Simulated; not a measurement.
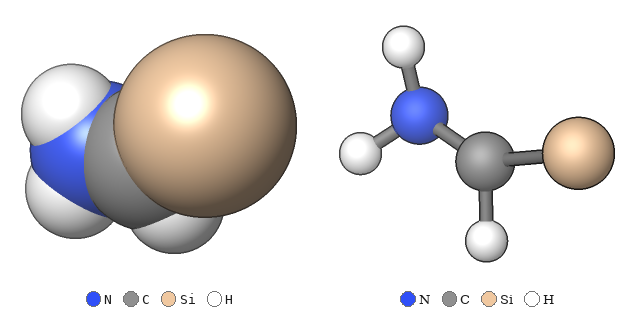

The same structure drawn twice, from different directions.

Computed geometry: PBE0-D4/def2-TZVP optimisation. No frequency run is at hand to confirm it as a minimum.

Description:

The molecule is CH3NSi. The point group is C1. Coordination, clear cases only: 1 C trigonal planar.

The parts below concern this one geometry. Atoms keep their numbers from picture to picture.

**Shape**

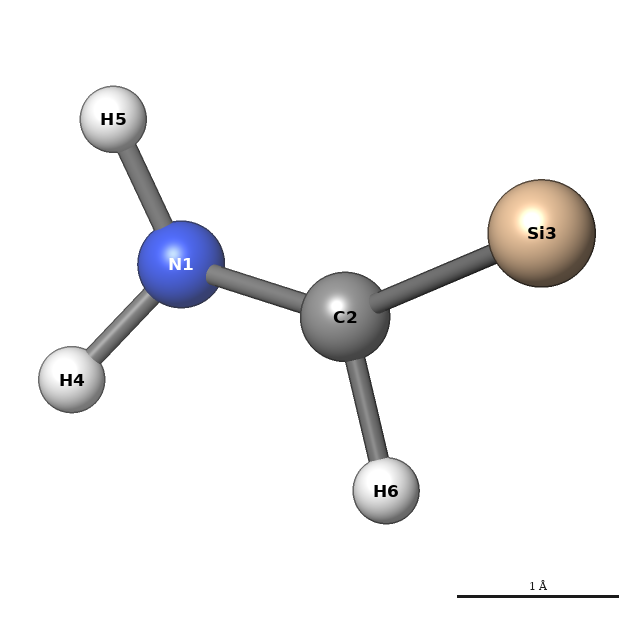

Numbered structure. No frequency run is at hand to confirm it as a minimum.

What are the angles C2–N1–H4, C2–N1–H5, H4–N1–H5, N1–C2–Si3, N1–C2–H6, Si3–C2–H6?

| angle | degrees |
| --- | --- |
| C2–N1–H4 | 116.9 |
| C2–N1–H5 | 116.0 |
| H4–N1–H5 | 112.4 |
| N1–C2–Si3 | 148.7 |
| N1–C2–H6 | 112.9 |
| Si3–C2–H6 | 98.2 |

**Electronic properties**

No frequency run is at hand to confirm it as a minimum. Method: RKS PBE0-D4/def2-TZVPP.

Predict the main results.

- HOMO energy (Kohn–Sham orbital): −5.14 eV
- LUMO energy (Kohn–Sham orbital): −2.16 eV
- HOMO–LUMO gap: 2.97 eV

**Dipole moment**

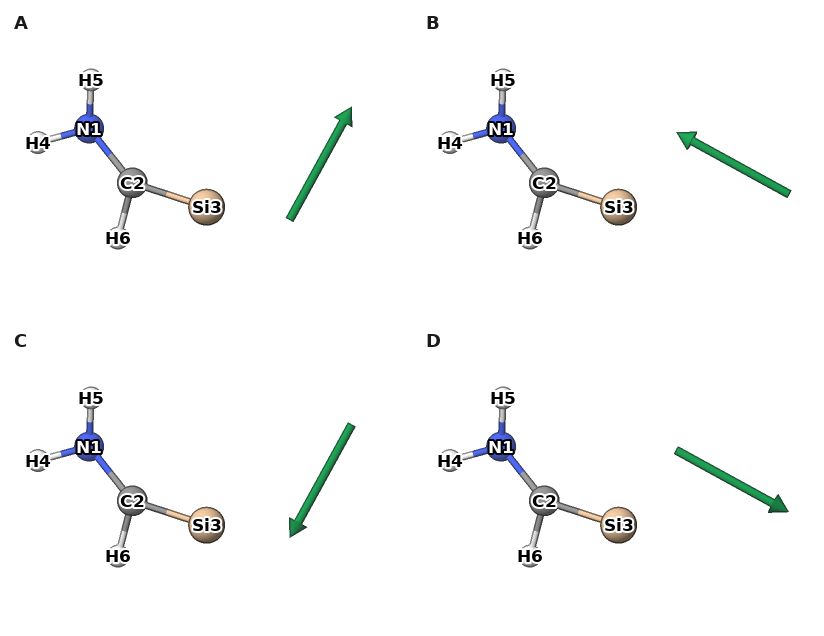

The same molecule four times, each with an arrow. No frequency run is at hand to confirm it as a minimum. Level of theory: RKS PBE0-D4/def2-TZVP.

> Which arrow points along the dipole moment, from the negative to the positive end?

B. The dipole moment is 2.28 D; it points from the side of Si3 to the side of H4 (the outermost atoms at the two ends).

**Charges**

The questions are on Mulliken charges. No frequency run is at hand to confirm it as a minimum. Properties computed with RKS PBE0-D4/def2-TZVP.

List the Mulliken charges.

```csv
atom,value (e)
N1,−0.46
C2,−0.15
Si3,−0.01
H4,0.24
H5,0.24
H6,0.12
```

Mulliken values depend strongly on the basis set and can even reverse the polarity of a bond.

Wall-clock times with 6 atoms in the input: PBE0-D4/def2-TZVPP, 1.4 s; PBE0-D4/def2-TZVP, 12 s. They ran on 2 threads of Arm Neoverse V2. Launch command: `dft run in.yaml --threads 2 --pin off --events-out ev --progress --plain --max-ram 4352MiB`. The times give a sense of scale, and aren't a controlled comparison. The hosts were shared, so the times are rough. The program was a development build.
